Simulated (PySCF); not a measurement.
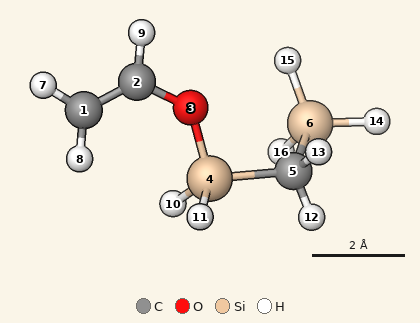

*The input geometry (ball-and-stick view, seen at a tilt; atoms are numbered from 1 in the order of the input).*

Bond lengths as drawn: C–C 1.32 Å, C–H 1.07 to 1.09 Å, C–O 1.34 Å, C–Si 1.89 to 1.90 Å, H–Si 1.46 to 1.47 Å and O–Si 1.63 Å.

# Run report: C$_{3}$H$_{10}$OSi$_{2}$, NMR shielding calculation

System: C$_{3}$H$_{10}$OSi$_{2}$, SMILES C=CO[SiH2]C[SiH3].
Method: GIAO PBE0/6-311+G(2d,p) NMR shielding, non-relativistic, gas phase (PySCF 2.14.0).

Some settings of this run were made unusual or wrong on purpose. The geometry comes from this level: GFN2-xTB. Figures and captions count atoms from 1; the log counts them from 0 in places.

Input:
```
{"job": {"kind": "nmr", "xc": "PBE0", "basis": "6-311+G(2d,p)", "pop": false, "scf": {"level_shift": 0.9, "max_cycle": 87}}, "charge": 0, "multiplicity": 1}
C      3.059950    -0.237974     0.450668
C      2.094135     0.559286     0.868651
O      0.870278     0.678504     0.332700
Si     0.170270    -0.034126    -0.957184
C     -1.576883     0.682077    -0.909119
Si    -2.592756     0.244362     0.634294
H      4.008184    -0.263827     0.952635
H      2.926125    -0.882007    -0.399601
H      2.221759     1.213355     1.724639
H      0.174801    -1.494469    -0.820710
H      0.889553     0.326459    -2.186116
H     -2.103898     0.329134    -1.794277
H     -1.524866     1.766736    -1.000925
H     -3.913058     0.878578     0.531017
H     -1.938893     0.719006     1.854227
H     -2.772299    -1.208666     0.707690
```

The first line tells a small driver script what to run in PySCF; the rest is the geometry in Å.

Hardware: 1 CPU thread, shared host.

Launch command:
```bash
OMP_NUM_THREADS=1 python <driver script> task.json out
```

The program's output:
```
final grid: 122408 points
cycle   1  E = -773.9842174414  dE =  5.510e-01  |g| = 8.001e-01  |ddm| = 3.070e+00
cycle   2  E = -774.1221319900  dE = -1.379e-01  |g| = 3.377e-01  |ddm| = 6.648e-01
cycle   3  E = -774.1462086645  dE = -2.408e-02  |g| = 1.164e-01  |ddm| = 2.476e-01
cycle   4  E = -774.1514047623  dE = -5.196e-03  |g| = 5.863e-02  |ddm| = 1.305e-01
cycle   5  E = -774.1530928565  dE = -1.688e-03  |g| = 3.379e-02  |ddm| = 7.247e-02
cycle   6  E = -774.1537237323  dE = -6.309e-04  |g| = 2.073e-02  |ddm| = 4.865e-02
cycle   7  E = -774.1539830079  dE = -2.593e-04  |g| = 1.323e-02  |ddm| = 3.387e-02
cycle   8  E = -774.1540957910  dE = -1.128e-04  |g| = 8.880e-03  |ddm| = 2.469e-02
cycle   9  E = -774.1541481775  dE = -5.239e-05  |g| = 6.075e-03  |ddm| = 1.793e-02
cycle  10  E = -774.1541732508  dE = -2.507e-05  |g| = 4.146e-03  |ddm| = 1.291e-02
cycle  11  E = -774.1541852923  dE = -1.204e-05  |g| = 2.929e-03  |ddm| = 9.258e-03
cycle  12  E = -774.1541912508  dE = -5.959e-06  |g| = 2.106e-03  |ddm| = 6.566e-03
cycle  13  E = -774.1541942610  dE = -3.010e-06  |g| = 1.497e-03  |ddm| = 4.704e-03
cycle  14  E = -774.1541957884  dE = -1.527e-06  |g| = 1.073e-03  |ddm| = 3.350e-03
cycle  15  E = -774.1541965779  dE = -7.894e-07  |g| = 7.659e-04  |ddm| = 2.391e-03
cycle  16  E = -774.1541969819  dE = -4.041e-07  |g| = 5.547e-04  |ddm| = 1.700e-03
cycle  17  E = -774.1541971924  dE = -2.104e-07  |g| = 4.049e-04  |ddm| = 1.210e-03
cycle  18  E = -774.1541973029  dE = -1.105e-07  |g| = 2.936e-04  |ddm| = 8.675e-04
cycle  19  E = -774.1541973609  dE = -5.801e-08  |g| = 2.144e-04  |ddm| = 6.219e-04
cycle  20  E = -774.1541973917  dE = -3.076e-08  |g| = 1.564e-04  |ddm| = 4.473e-04
cycle  21  E = -774.1541974080  dE = -1.632e-08  |g| = 1.146e-04  |ddm| = 3.225e-04
cycle  22  E = -774.1541974167  dE = -8.684e-09  |g| = 8.453e-05  |ddm| = 2.335e-04
cycle  23  E = -774.1541974214  dE = -4.664e-09  |g| = 6.221e-05  |ddm| = 1.700e-04
cycle  24  E = -774.1541974239  dE = -2.520e-09  |g| = 4.566e-05  |ddm| = 1.243e-04
cycle  25  E = -774.1541974252  dE = -1.353e-09  |g| = 3.369e-05  |ddm| = 9.104e-05
cycle  26  E = -774.1541974260  dE = -7.315e-10  |g| = 2.492e-05  |ddm| = 6.702e-05
level shift removed, Fock matrix diagonalised once more
converged SCF energy = -774.1541974260

GIAO shielding tensors (ppm)
atom      isotropic    diamagn.    paramagn.     s11        s22        s33       span
  0 C       96.904     256.543    -159.638      0.619    123.407    166.687    166.068
  1 C       34.371     246.897    -212.526    -76.351     68.834    110.632    186.983
  2 O      219.377     403.168    -183.792    136.698    224.567    296.865    160.166
  3 Si     365.759     879.709    -513.951    319.451    360.494    417.332     97.881
  4 C      195.682     247.014     -51.332    182.155    196.045    208.846     26.692
  5 Si     415.733     880.022    -464.290    392.257    396.628    458.313     66.056
  6 H       27.712      28.797      -1.085     26.372     26.529     30.236      3.865
  7 H       27.683      33.036      -5.353     25.112     26.201     31.738      6.626
  8 H       25.064      29.699      -4.634     21.720     25.403     28.071      6.352
  9 H       26.520      31.973      -5.452     23.387     25.530     30.644      7.256
 10 H       26.349      30.973      -4.624     22.870     25.149     31.027      8.157
 11 H       32.340      30.461       1.879     27.518     29.420     40.083     12.565
 12 H       31.593      31.598      -0.006     27.619     29.067     38.093     10.474
 13 H       27.578      28.922      -1.343     24.213     25.379     33.143      8.931
 14 H       27.658      30.002      -2.345     23.973     26.925     32.075      8.102
 15 H       27.747      29.663      -1.916     24.685     25.884     32.673      7.989
```

What the run reported:

```json
{"quantity": "outcome", "value": "converged"}
{"quantity": "total energy", "value": "−774.154197 hartree"}
{"quantity": "HOMO", "value": "−7.01 eV"}
{"quantity": "LUMO", "value": "−0.01 eV"}
{"quantity": "dipole moment", "value": "0.69 D"}
{"quantity": "isotropic shielding, C", "value": "34.4 to 195.7 ppm"}
{"quantity": "isotropic shielding, O", "value": "219.4 ppm"}
{"quantity": "isotropic shielding, Si", "value": "365.8 to 415.7 ppm"}
{"quantity": "isotropic shielding, H", "value": "25.1 to 32.3 ppm"}
{"quantity": "wall time", "value": "2.4 min"}
{"quantity": "peak memory", "value": "0.92 GiB"}
```

What went wrong:

Some settings of this run were drawn to be unusual or wrong. It converged; results that depend on the unusual settings are not reference values.

Hardware: one thread of Intel Xeon at 2.5 GHz. The machine was shared with other jobs.
